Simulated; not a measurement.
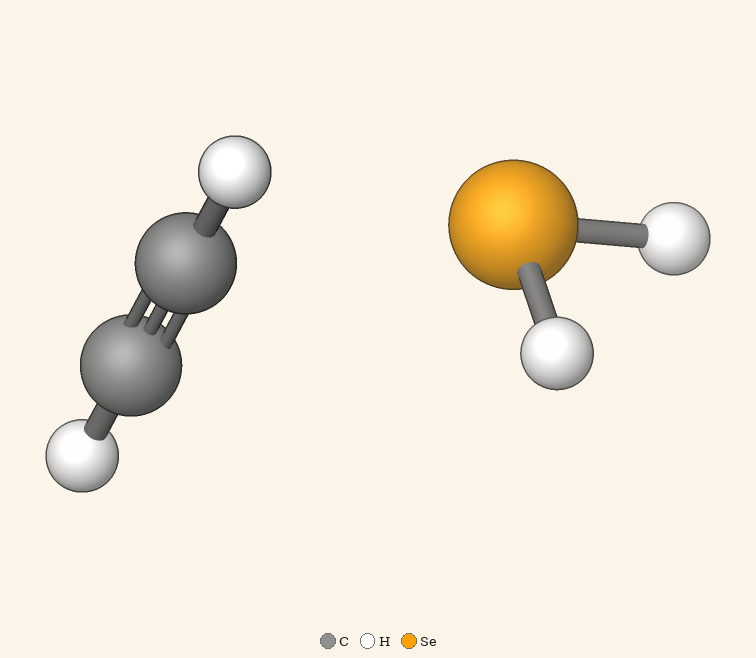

Geometry: a pair of rigid molecules at a changed separation. Properties computed with RKS PBE0-D4/def2-TZVPPD.

Predict the main results.

The species is C2H4Se (`C#C.[SeH2]`).
- HOMO energy (Kohn–Sham orbital): −7.03 eV
- LUMO energy (Kohn–Sham orbital): −0.11 eV
- HOMO–LUMO gap: 6.92 eV
- dispersion correction: −6.9 kJ/mol

Timing: the PBE0-D4/def2-TZVPPD run behind this (7 atoms in its input) took 1.8 s of wall time on 4 threads of Arm Neoverse V2. The host was shared, so the time is rough. The program was a development build.
